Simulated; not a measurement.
**Li on Pd(111): change of the work function**

How does Li on the fcc site change the work function of Pd(111) as the layer fills?

Method: plane-wave DFT, PBE, built-in PAW.

## (1) The starting structure

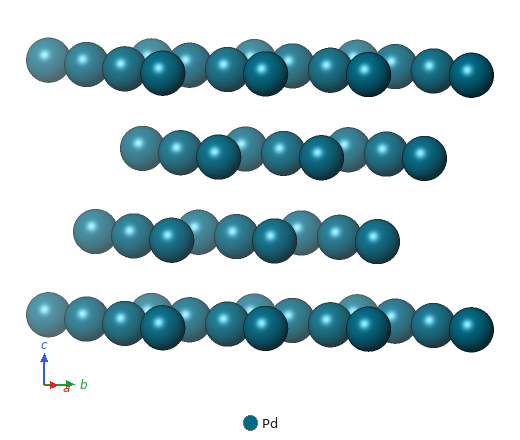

The starting structure, seen from the side, with the c axis up (palladium blue). 3×3×1 cells are drawn. Some periodic images of atoms are drawn too.

The cell holds 4 atoms: 4 Pd. Cell: a = 2.751 Å, b = 2.751 Å, c = 24.738 Å, α = 90.0°, β = 90.0°, γ = 60.0°. Vacuum lies along c.

## (2) The clean slab

The bare slab comes first, as the zero from which every change is counted. The two lowest layers are held at bulk places and the upper ones relax. The dipole correction removes the false field that a one-sided slab makes across the periodic vacuum, so each face gets a flat vacuum level of its own.

File input.yaml:

```yaml
crystal:
  lattice:
    - [2.7506453788, 0.0, 0.0]
    - [1.3753226894, 2.3821287749, 0.0]
    - [0.0, 0.0, 24.7376776414]
  atoms:
    - { symbol: Pd, position: [0.0, 0.0, 0.3638174986] }
    - { symbol: Pd, position: [0.3333333333, 0.3333333333, 0.4546058329] }
    - { symbol: Pd, position: [0.6666666667, 0.6666666667, 0.5453941671] }
    - { symbol: Pd, position: [0.0, 0.0, 0.6361825014] }
kpoints:
  mp_grid: { grid: [12, 12, 1] }
hamiltonian:
  xc: pbe
scf:
  occupations: { method: fermi_dirac, width: 0.1 }
  convergence: { dr2_threshold: 1.0e-08 }
efield:
  axis: 3
  dipole_correction: true
  ramp_position: 0.97
  ramp_width: 0.06
relax:
  f_tol: 0.02
  max_steps: 60
  constraints: [{ sites: [0, 1] }]
output:
  write_potential: true
  write_density: true
  volumetric_format: npy
```

On the command line:

```
$ dft run input.yaml --threads 4 --pin off --max-ram 6144MiB --backend cpu --events-out ev --progress --plain --runs-dir out
```

Numbers of over 12 decimals in the logs are rounded to 6 here.

The log of the run:

```text
Engine: dft, aarch64-unknown-linux-gnu
Pseudopotentials: kind: paw
Pseudopotential: Pd, paw, valence charge 18, recommended cutoff 420 eV (normal), Pd.paw
Functional definition: PBE
  parameter kappa = 0.804
  parameter beta = 0.066725
  exchange = pbe_x(kappa = kappa, mu = beta*pi^2/3)
  correlation = pbe_c(beta = beta)
Crystal: 4 atoms, lattice volume = 162.091 Å³
Basis set: ecut = 420 eV, 3173 PW (Γ), exchange–correlation on 40×40×360 points (8 copies of the dense FFT grid, shifted against one another)
Bands: 44, of which v1, the nominal top of the filled ones, is band 36 counted from 1 (35 counted from 0)
Symmetry: 6 space group operations
k-points: 19 of 144 (time reversal used)
Non-local potential: Pd, projectors of the file, l = 0: 2, l = 1: 2, l = 2: 2, l = 3: 1
PAW form: soft (Blöchl's): semilocal exchange-correlation on the pseudo side does not see the compensation charge
PAW one-centre angular grid: Pd, 590 points (default); XC on 64 Gauss nodes
Initial density: superposition of atomic densities (neutral atoms: chi_scale 0, normalization atom), corrected by the library's trained network
Initial wavefunctions: pseudopotential atomic-orbital guess
Functional: x = pbe(κ = 0.804, μ = 0.219515), c = pbe(β = 0.066725)
SCF iter   1: F=—  HF=-27890.455168 eV  |F-HF|=—  |Δ(HF+E_count)|=         —  Δρ=1.07e-2  dr2=1.28e0  ethr=1.77e-3  p=0.000 e·Å  D=6.33e-14 V/Å  ΔV_dip=-0.00 eV  dr2_dipole=3.98e-8  V_vac-E_F(+/−)=4.91/4.91 eV  ⟨swp⟩=8.8  Hψ=3801  notcnv=0  defer=5
efield: sawtooth ramp at fractional position 0.9700 (set: `efield.ramp_position`, or a place that a band, a saddle search or an elastic batch's reference lends), width 0.0600; the density the first Hamiltonian is built on has a dipole p = 0.000 e·Å; the dipole correction subtracts the counter field D = 6.33e-14 V/Å, which shifts the + side's vacuum level by -0.00 eV against the − side's; the planar-averaged density in the ramp window peaks in size at 1.0e-5 e/Å³
preconditioner: auto → LDOS  [metal: Δε(μ)=0.013 eV  Ē_g=7.392 eV  σ=0.100 eV  W_gap=0.03  n_scr=18 (ndim 8)  ℏωp=18.4 eV  f_vac=0.591  D(μ)=8.60/eV (n_scr^D=102)  β→1.0]
SCF iter   2: F=—  HF=-27890.433596 eV  |F-HF|=—  |Δ(HF+E_count)|=   2.16e-2  Δρ=7.31e-3  dr2=1.75e-1  ethr=1.77e-3  p=0.000 e·Å  D=1.46e-6 V/Å  ΔV_dip=-0.00 eV  dr2_dipole=8.34e-8  V_vac-E_F(+/−)=5.24/5.24 eV  ⟨swp⟩=2.3  Hψ=1056  notcnv=0  defer=19
SCF iter   3: F=—  HF=-27890.425873 eV  |F-HF|=—  |Δ(HF+E_count)|=   7.72e-3  Δρ=2.98e-3  dr2=1.13e-1  ethr=2.44e-4  p=-0.000 e·Å  D=-3.12e-6 V/Å  ΔV_dip=0.00 eV  dr2_dipole=6.87e-8  V_vac-E_F(+/−)=5.17/5.17 eV  ⟨swp⟩=2.2  Hψ=1106  notcnv=0  defer=23
SCF iter   4: F=—  HF=-27890.422750 eV  |F-HF|=—  |Δ(HF+E_count)|=   3.12e-3  Δρ=6.69e-4  dr2=1.33e-3  ethr=1.57e-4  p=-0.000 e·Å  D=-9.11e-6 V/Å  ΔV_dip=0.00 eV  dr2_dipole=1.17e-8  V_vac-E_F(+/−)=5.25/5.25 eV  ⟨swp⟩=1.6  Hψ=832  notcnv=0  defer=23
SCF iter   5: F=—  HF=-27890.423193 eV  |F-HF|=—  |Δ(HF+E_count)|=   4.43e-4  Δρ=1.74e-4  dr2=5.12e-5  ethr=1.85e-6  p=-0.000 e·Å  D=-1.21e-6 V/Å  ΔV_dip=0.00 eV  dr2_dipole=2.43e-10  V_vac-E_F(+/−)=5.25/5.25 eV  ⟨swp⟩=2.1  Hψ=1258  notcnv=0  defer=23
SCF iter   6: F=—  HF=-27890.423233 eV  |F-HF|=—  |Δ(HF+E_count)|=   3.95e-5  Δρ=4.92e-5  dr2=8.06e-6  ethr=7.11e-8  p=-0.000 e·Å  D=-9.74e-7 V/Å  ΔV_dip=0.00 eV  dr2_dipole=6.60e-11  V_vac-E_F(+/−)=5.24/5.24 eV  ⟨swp⟩=2.5  Hψ=1397  notcnv=0  defer=23
SCF iter   7: F=—  HF=-27890.423234 eV  |F-HF|=—  |Δ(HF+E_count)|=   1.15e-6  Δρ=1.81e-5  dr2=4.03e-7  ethr=1.12e-8  p=-0.000 e·Å  D=-6.48e-7 V/Å  ΔV_dip=0.00 eV  dr2_dipole=1.00e-11  V_vac-E_F(+/−)=5.24/5.24 eV  ⟨swp⟩=3.2  Hψ=1510  notcnv=0  defer=20
SCF iter   8: F=—  HF=-27890.423235 eV  |F-HF|=—  |Δ(HF+E_count)|=   1.67e-6  Δρ=6.07e-6  dr2=5.44e-8  ethr=5.59e-10  p=-0.000 e·Å  D=-2.98e-7 V/Å  ΔV_dip=0.00 eV  dr2_dipole=2.98e-13  V_vac-E_F(+/−)=5.24/5.24 eV  ⟨swp⟩=2.6  Hψ=1458  notcnv=0  defer=20
SCF iter   9: F=-27890.423236 eV  HF=-27890.423236 eV  |F-HF|=1.10e-8  |Δ(HF+E_count)|=   2.61e-7  Δρ=1.39e-6  dr2=5.24e-9  ethr=1.39e-11  p=-0.000 e·Å  D=-1.17e-7 V/Å  ΔV_dip=0.00 eV  dr2_dipole=1.01e-13  V_vac-E_F(+/−)=5.24/5.24 eV  ⟨swp⟩=9.9  Hψ=5869  notcnv=0
SCF 1 converged in 9 iterations: F = -27890.423236 eV  dr2 = 5.24e-9
  greatest PAW one-centre occupation: 0.999 electrons in one spin orbital (limit 2), on the Pd atom at site 3 (counted from 0), in its partial waves of l = 0
relax step   1: F+E_penalty+E_count = -27890.42323570 eV  Δ(F+E_penalty+E_count) = +0.000e0 eV  max|allowed force component| = 3.166e-1 eV/Å  Δτ_max = 0.0000 Å  (9 SCF iters, accepted)
Initial density: handed on by an earlier stage of this run
Initial wavefunctions: those handed on with the density
iter 1 solved again at ethr=2.12e-4 eV; its pass at ethr=3.10e-3 eV (dr2=1.53e-1 eV) is discarded
SCF iter   1: F=—  HF=-27890.473008 eV  |F-HF|=—  |Δ(HF+E_count)|=         —  Δρ=1.03e-2  dr2=1.69e-1  ethr=2.12e-4  p=-0.000 e·Å  D=-1.13e-6 V/Å  ΔV_dip=0.00 eV  dr2_dipole=2.24e-3  V_vac-E_F(+/−)=5.27/5.27 eV  ⟨swp⟩=1.9  Hψ=3276  notcnv=0  defer=23
efield: sawtooth ramp at fractional position 0.9700 (set: `efield.ramp_position`, or a place that a band, a saddle search or an elastic batch's reference lends), width 0.0600; the density the first Hamiltonian is built on has a dipole p = -0.000 e·Å; the dipole correction subtracts the counter field D = -1.13e-6 V/Å, which shifts the + side's vacuum level by +0.00 eV against the − side's; the planar-averaged density in the ramp window peaks in size at 5.9e-6 e/Å³
preconditioner: auto → LDOS  [metal: Δε(μ)=0.027 eV  Ē_g=7.480 eV  σ=0.100 eV  W_gap=0.07  n_scr=18 (ndim 8)  ℏωp=18.4 eV  f_vac=0.586  D(μ)=8.63/eV (n_scr^D=102)  β→1.0]
SCF iter   2: F=—  HF=-27890.485252 eV  |F-HF|=—  |Δ(HF+E_count)|=   1.22e-2  Δρ=8.04e-3  dr2=2.31e-1  ethr=2.12e-4  p=0.009 e·Å  D=1.02e-2 V/Å  ΔV_dip=-0.25 eV  dr2_dipole=2.06e-2  V_vac-E_F(+/−)=5.00/5.25 eV  ⟨swp⟩=3.1  Hψ=1628  notcnv=0  defer=23
SCF iter   3: F=—  HF=-27890.436922 eV  |F-HF|=—  |Δ(HF+E_count)|=   4.83e-2  Δρ=1.43e-3  dr2=7.38e-3  ethr=2.12e-4  p=-0.000 e·Å  D=-2.15e-5 V/Å  ΔV_dip=0.00 eV  dr2_dipole=1.42e-3  V_vac-E_F(+/−)=5.26/5.25 eV  ⟨swp⟩=2.2  Hψ=1432  notcnv=0  defer=23
SCF iter   4: F=—  HF=-27890.436362 eV  |F-HF|=—  |Δ(HF+E_count)|=   5.60e-4  Δρ=7.26e-4  dr2=1.35e-3  ethr=1.03e-5  p=-0.000 e·Å  D=-2.56e-4 V/Å  ΔV_dip=0.01 eV  dr2_dipole=1.69e-4  V_vac-E_F(+/−)=5.26/5.25 eV  ⟨swp⟩=2.6  Hψ=1517  notcnv=0  defer=23
[...]
SCF iter   9: F=—  HF=-27890.436094 eV  |F-HF|=—  |Δ(HF+E_count)|=   1.66e-6  Δρ=6.83e-6  dr2=2.04e-7  ethr=3.69e-9  p=-0.001 e·Å  D=-1.18e-3 V/Å  ΔV_dip=0.03 eV  dr2_dipole=1.91e-9  V_vac-E_F(+/−)=5.28/5.25 eV  ⟨swp⟩=1.6  Hψ=936  notcnv=0  defer=23
SCF iter  10: F=—  HF=-27890.436094 eV  |F-HF|=—  |Δ(HF+E_count)|=   1.41e-7  Δρ=2.36e-6  dr2=2.45e-8  ethr=2.83e-10  p=-0.001 e·Å  D=-1.18e-3 V/Å  ΔV_dip=0.03 eV  dr2_dipole=5.00e-10  V_vac-E_F(+/−)=5.28/5.25 eV  ⟨swp⟩=1.9  Hψ=1008  notcnv=0  defer=23
SCF iter  11: F=-27890.436094 eV  HF=-27890.436094 eV  |F-HF|=3.60e-9  |Δ(HF+E_count)|=   2.10e-8  Δρ=9.21e-7  dr2=4.42e-9  ethr=1.39e-11  p=-0.001 e·Å  D=-1.17e-3 V/Å  ΔV_dip=0.03 eV  dr2_dipole=6.45e-12  V_vac-E_F(+/−)=5.28/5.25 eV  ⟨swp⟩=9.1  Hψ=5455  notcnv=0
SCF 2 converged in 11 iterations: F = -27890.436094 eV  dr2 = 4.42e-9
  greatest PAW one-centre occupation: 0.999 electrons in one spin orbital (limit 2), on the Pd atom at site 0 (counted from 0), in its partial waves of l = 0
relax step   2: F+E_penalty+E_count = -27890.43609399 eV  Δ(F+E_penalty+E_count) = -1.286e-2 eV  max|allowed force component| = 1.195e-1 eV/Å  Δτ_max = 0.1491 Å  (11 SCF iters, accepted)
SCF iter   1: F=—  HF=-27890.441862 eV  |F-HF|=—  |Δ(HF+E_count)|=         —  Δρ=3.46e-3  dr2=5.32e-2  ethr=1.86e-4  p=-0.001 e·Å  D=-1.17e-3 V/Å  ΔV_dip=0.03 eV  dr2_dipole=1.25e-2  V_vac-E_F(+/−)=5.27/5.24 eV  ⟨swp⟩=3.7  Hψ=1882  notcnv=0  defer=23
efield: sawtooth ramp at fractional position 0.9700 (set: `efield.ramp_position`, or a place that a band, a saddle search or an elastic batch's reference lends), width 0.0600; the density the first Hamiltonian is built on has a dipole p = -0.001 e·Å; the dipole correction subtracts the counter field D = -1.17e-3 V/Å, which shifts the + side's vacuum level by +0.03 eV against the − side's; the planar-averaged density in the ramp window peaks in size at 4.1e-6 e/Å³
preconditioner: auto → LDOS  [metal: Δε(μ)=0.005 eV  Ē_g=7.445 eV  σ=0.100 eV  W_gap=0.01  n_scr=18 (ndim 8)  ℏωp=18.4 eV  f_vac=0.586  D(μ)=8.75/eV (n_scr^D=102)  β→1.0]
SCF iter   2: F=—  HF=-27890.442574 eV  |F-HF|=—  |Δ(HF+E_count)|=   7.12e-4  Δρ=2.46e-3  dr2=2.49e-2  ethr=7.39e-5  p=-0.004 e·Å  D=-4.16e-3 V/Å  ΔV_dip=0.10 eV  dr2_dipole=3.71e-3  V_vac-E_F(+/−)=5.35/5.25 eV  ⟨swp⟩=2.0  Hψ=1476  notcnv=0  defer=23
SCF iter   3: F=—  HF=-27890.438246 eV  |F-HF|=—  |Δ(HF+E_count)|=   4.33e-3  Δρ=5.40e-4  dr2=2.62e-3  ethr=3.45e-5  p=-0.001 e·Å  D=-7.90e-4 V/Å  ΔV_dip=0.02 eV  dr2_dipole=6.99e-4  V_vac-E_F(+/−)=5.27/5.25 eV  ⟨swp⟩=2.0  Hψ=1237  notcnv=0  defer=23
SCF iter   4: F=—  HF=-27890.438154 eV  |F-HF|=—  |Δ(HF+E_count)|=   9.19e-5  Δρ=2.67e-4  dr2=2.39e-4  ethr=3.64e-6  p=-0.001 e·Å  D=-8.37e-4 V/Å  ΔV_dip=0.02 eV  dr2_dipole=2.30e-5  V_vac-E_F(+/−)=5.27/5.25 eV  ⟨swp⟩=2.1  Hψ=1201  notcnv=0  defer=23
SCF iter   5: F=—  HF=-27890.438115 eV  |F-HF|=—  |Δ(HF+E_count)|=   3.93e-5  Δρ=6.91e-5  dr2=2.80e-5  ethr=3.32e-7  p=-0.001 e·Å  D=-7.61e-4 V/Å  ΔV_dip=0.02 eV  dr2_dipole=4.25e-6  V_vac-E_F(+/−)=5.27/5.25 eV  ⟨swp⟩=2.0  Hψ=1164  notcnv=0  defer=23
SCF iter   6: F=—  HF=-27890.438114 eV  |F-HF|=—  |Δ(HF+E_count)|=   9.50e-7  Δρ=3.89e-5  dr2=5.54e-6  ethr=3.89e-8  p=-0.001 e·Å  D=-7.43e-4 V/Å  ΔV_dip=0.02 eV  dr2_dipole=8.65e-8  V_vac-E_F(+/−)=5.27/5.25 eV  ⟨swp⟩=2.1  Hψ=1071  notcnv=0  defer=23
SCF iter   7: F=—  HF=-27890.438111 eV  |F-HF|=—  |Δ(HF+E_count)|=   3.36e-6  Δρ=2.05e-5  dr2=2.14e-6  ethr=7.70e-9  p=-0.001 e·Å  D=-7.64e-4 V/Å  ΔV_dip=0.02 eV  dr2_dipole=1.72e-12  V_vac-E_F(+/−)=5.27/5.25 eV  ⟨swp⟩=1.5  Hψ=905  notcnv=0  defer=23
SCF iter   8: F=—  HF=-27890.438111 eV  |F-HF|=—  |Δ(HF+E_count)|=   1.22e-7  Δρ=8.82e-6  dr2=3.83e-7  ethr=2.97e-9  p=-0.001 e·Å  D=-7.82e-4 V/Å  ΔV_dip=0.02 eV  dr2_dipole=8.94e-11  V_vac-E_F(+/−)=5.27/5.25 eV  ⟨swp⟩=1.6  Hψ=876  notcnv=0  defer=23
SCF iter   9: F=—  HF=-27890.438111 eV  |F-HF|=—  |Δ(HF+E_count)|=   1.20e-7  Δρ=2.88e-6  dr2=3.25e-8  ethr=5.32e-10  p=-0.001 e·Å  D=-7.82e-4 V/Å  ΔV_dip=0.02 eV  dr2_dipole=1.32e-10  V_vac-E_F(+/−)=5.27/5.25 eV  ⟨swp⟩=1.4  Hψ=891  notcnv=0  defer=23
SCF iter  10: F=-27890.438111 eV  HF=-27890.438111 eV  |F-HF|=9.09e-9  |Δ(HF+E_count)|=   6.31e-8  Δρ=1.12e-6  dr2=4.80e-9  ethr=1.39e-11  p=-0.001 e·Å  D=-7.77e-4 V/Å  ΔV_dip=0.02 eV  dr2_dipole=2.32e-11  V_vac-E_F(+/−)=5.27/5.25 eV  ⟨swp⟩=9.2  Hψ=5451  notcnv=0
SCF 3 converged in 10 iterations: F = -27890.438111 eV  dr2 = 4.80e-9
relax step   3: F+E_penalty+E_count = -27890.43811104 eV  Δ(F+E_penalty+E_count) = -2.017e-3 eV  max|allowed force component| = 1.002e-2 eV/Å  Δτ_max = 0.0431 Å  (10 SCF iters, accepted)
NSCF: frozen V_eff on 19 k-points
the band table was solved once a step of the walk had ended and its energy, with any forces and stress, was formed, with the checks that follow a solve (4651 applications of the Hamiltonian). They found nothing against the state; the energy, forces and stress were not computed again (output.eigenvalues in the input reference)
WARN: The input density's exchange-correlation potential varies sharply where the density is thin. Do not read a vacuum level from v_tot or v_xc, or from such a field of the output density. On a cell that repeats whose density bears no net charge and no dipole along the vacuum's axis use v_es (v_loc + v_h of the components); under efield.dipole_correction with no amplitude use v_es + v_field, which holds any external [...]
SCF converged after 10 iterations
Free energy (F): -27890.438111 eV
Harris-Foulkes:  -27890.438111 eV  (|F-HF|=9.09e-9)
Internal energy: -27890.160758 eV  (E = F + TS)
E sigma→0 (E₀):  -27890.299434 eV
Entropy (-TS):   -0.277353 eV (-69.338 meV/atom)
Fermi energy:    3.865219 eV
Dipole field:    D = -0.000784 V/Å  (p = -0.000703 e·Å, saw-weighted, corrected)
Work function:   Φ+ = 5.2682 eV   Φ− = 5.2488 eV
Levels:          The Fermi level and band energies are counted from a zero that moves with the ramp; work functions are not
--- Per-component energies (eV) ---
  E_band       = -1676.700701
  E_kinetic    = 2053.458324
  E_local      = -127765.328557  (includes V_loc(G=0)·N_el)
  E_nonlocal   = 869.748791
  E_hartree    = 62664.014762
  E_xc         = -672.789627
  E_vxc        = -843.766960  (∫ρ·V_xc dr)
  E_paw        = -15001.631602  (= ΣΔE_a)
  E_vpaw       = -1318.850886  (= ΣTr[D̂ρ^β])
  E_aug_tail   = 0.000881  (compensation charges beyond the density's cutoff)
  E_efield     = 0.000000  (sawtooth field / dipole correction)
  E_vefield    = 0.002175  (∫n·V_field dr)
  E_ewald      = 49962.366270
  E_smearing   = -0.277353  (= −TS)
  E_closure    = -0.000000  (closes the sum)
  Σ components = -27890.438111   (vs F -27890.438111, Δ=0.00e0)
--- Forces (eV/Å), atoms counted from 1 ---
  atom   1  Pd     0.00000000    -0.00000000    -0.31322260
  atom   2  Pd    -0.00000000    -0.00000000     0.30972277
  atom   3  Pd     0.00000000     0.00000000    -0.00649868
  atom   4  Pd     0.00000000     0.00000000     0.01001665
  max |Σ_I F_I| component: 1.81e-5 eV/Å
--- Band table (eV; the first three rows and the last of 19) ---
  k-point 0: bands = [... 32 lower, 2.6989, 2.9476, 2.9476, 3.4679, 3.4679, 3.7710, 3.7710, 4.2819, ... 4 higher]
  k-point 1: bands = [... 32 lower, 2.6192, 2.9508, 2.9602, 3.1225, 3.4642, 3.5262, 3.7785, 4.8762, ... 4 higher]
  k-point 2: bands = [... 32 lower, 2.5130, 2.5291, 2.9094, 2.9320, 3.4494, 3.7948, 4.0102, 5.8227, ... 4 higher]
  k-point 18: bands = [... 32 lower, 3.3435, 3.5770, 3.6104, 3.6222, 10.1875, 10.3728, 10.3815, 11.0947, ... 4 higher]
--- Relaxed structure (3 steps of the walk, 3 accepted, 0 SCFs on fresh bases) ---
  F+E_penalty+E_count = -27890.43811104 eV   max|allowed force component| = 1.002e-2 eV/Å
  atoms:
    - { symbol: Pd, position: [0.0, 0.0, 0.3638174986] }
    - { symbol: Pd, position: [0.333333, 0.333333, 0.454606] }
    - { symbol: Pd, position: [0.666667, 0.666667, 0.547339] }
    - { symbol: Pd, position: [0, 0, 0.640465] }
```

Wall time 11 s (4 threads of Arm Neoverse V1, shared host); peak memory 0.49 GiB; 42 s of CPU time.

Relaxation path:

| step | energy less that of the first step (eV) | largest force component (eV/Å) |
| --- | --- | --- |
| 1 | 0.0000 | 0.3166 |
| 2 | -0.0129 | 0.1195 |
| 3 | -0.0149 | 0.0100 |

Forces are held to the 6 operations that the run works with; a distortion that breaks them can't arise in this run.

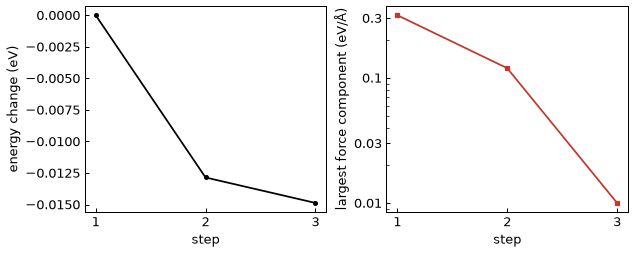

Energy and largest force along the relaxation.

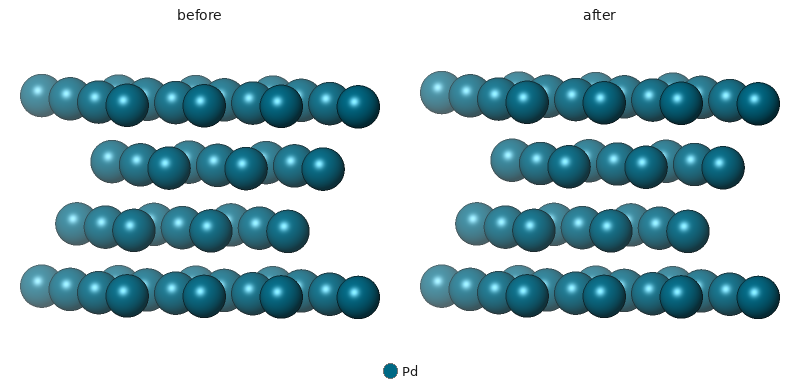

Before and after, at one scale.

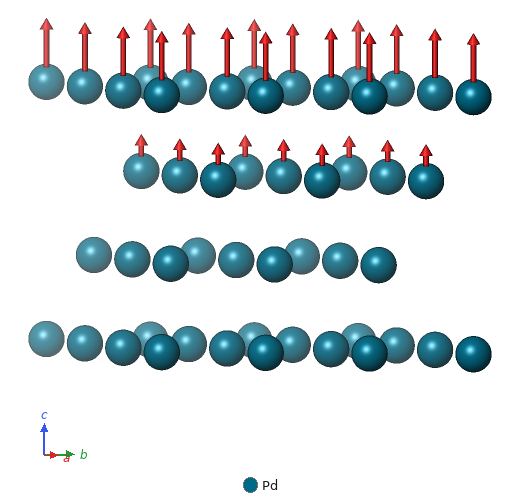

Displacements in the relaxation, exaggerated; the longest in the cell stands for 0.11 Å. 3×3×1 cells are drawn. Some periodic images of atoms are drawn too.

The atoms that moved most (Å):

| atom | dx | dy | dz | length |
| --- | --- | --- | --- | --- |
| Pd4 | 0.000 | 0.000 | 0.106 | 0.106 |
| Pd3 | 0.000 | 0.000 | 0.048 | 0.048 |

The relaxed structure:

```cif
data_structure
_symmetry_space_group_name_H-M 'P 1'
_symmetry_Int_Tables_number 1
_cell_length_a 2.7506
_cell_length_b 2.7506
_cell_length_c 24.7377
_cell_angle_alpha 90.000
_cell_angle_beta 90.000
_cell_angle_gamma 60.000
_cell_volume 162.09
loop_
_atom_site_label
_atom_site_type_symbol
_atom_site_fract_x
_atom_site_fract_y
_atom_site_fract_z
_atom_site_occupancy
Pd1 Pd 0.00000 0.00000 0.36382 1
Pd2 Pd 0.33333 0.33333 0.45461 1
Pd3 Pd 0.66667 0.66667 0.54734 1
Pd4 Pd 0.00000 0.00000 0.64047 1
```

Numbers from this step:

| Quantity | Value |
| --- | --- |
| energy at zero smearing | -27890.2994 eV |
| work function, upper face | 5.268 eV |
| dipole along the normal | -7.03e-4 e·Å |

Running mean over 2.246 Å of the planar mean; the ramp of the sawtooth is left out. Table of electron's electrostatic potential energy less the Fermi level by z:

| z (Å) | electron's electrostatic potential energy less the Fermi level (eV) |
| --- | --- |
| 4 | 5.25 |
| 5 | 5.25 |
| 6 | 5.19 |
| 7 | 4.40 |
| 8 | -3.11 |
| 9 | -8.25 |
| 10 | -8.48 |
| 11 | -8.56 |
| 12 | -8.24 |
| 13 | -8.35 |
| 14 | -8.28 |
| 15 | -7.94 |
| 16 | -8.01 |
| 17 | -1.45 |
| 18 | 4.73 |
| 19 | 5.23 |
| 20 | 5.27 |
| 21 | 5.27 |

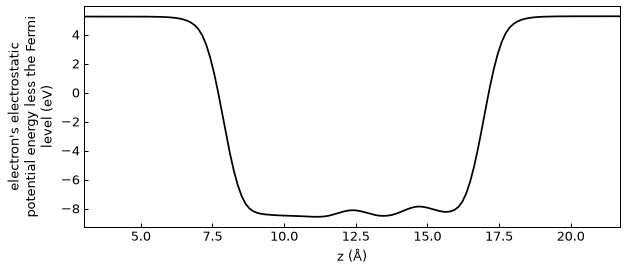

Electron's electrostatic potential energy less the Fermi level, plotted against z.

The relaxation took 3 steps and lowered the energy by 0.015 eV; the largest force on the free atoms ends at 0.010 eV/Å.

The work function of the upper face is 5.27 eV.

(Part 1 of 3 ends here.)

[Logs are printed without paths, hosts, clocks, repeated set-up lines and the standing remarks that a program may print on its own settings, such as how far it seeks lower states.]

[Hosts, paths, dates, database ids (printed as entryN), source tags and the programs' standing remarks are cut or masked in the printed files.]

[Maps of the electrostatic potential energy from the program leave out the sawtooth potential of an applied field or a dipole correction, so their vacuum need not be flat; planar profiles and work functions include it.]
